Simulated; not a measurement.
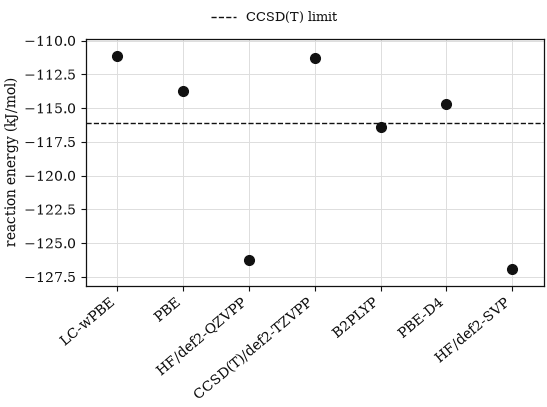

Electronic reaction energy of CH₃ClFIn ([CH3][In]([F])[Cl]) + H₂Se ([SeH2]) → InHSeClF ([F][In]([Cl])[SeH]) + CH₄ (C) (SMILES in brackets) at several levels (functionals in def2-TZVPP unless a basis is named), isolated molecules at PBE0-D4 triple-zeta geometries, minima by their frequencies, no zero-point or thermal terms. The line is frozen-core CCSD(T) at the basis limit (MP2 extrapolated from triple and quadruple zeta, plus CCSD(T) less MP2 in a smaller set). B2PLYP holds a correlation term that converges slowly with the basis, so part of the distance to the limit is basis error. No dispersion term is added to LC-wPBE, PBE and B2PLYP. The distance of CCSD(T)/def2-TZVPP and HF/def2-SVP to the limit includes basis error. Core potentials past Kr. The limit lies 4.9 kJ/mol from CCSD(T)/def2-TZVPP, so the line itself is uncertain by a part of that.

What do zero-point energy and temperature add?

Zero-point change 9.3 kJ/mol; at 298.15 K and 1 bar the CCSD(T) limit plus thermal terms gives an enthalpy of reaction of −107.0 and a free energy of −98.0 kJ/mol (harmonic PBE0-D4 modes, ideal gas).

Which level comes closest to the line (CCSD(T) limit), and which misses most?

Closest B2PLYP (−116.4 kJ/mol), against −116.1 kJ/mol; farthest HF/def2-SVP (−126.9 kJ/mol).

Note: no scalar relativity up to krypton; outer-core shells are correlated without core-valence functions, which makes the correlated values less sure; spin-orbit coupling is left out, and with In it can shift these values.
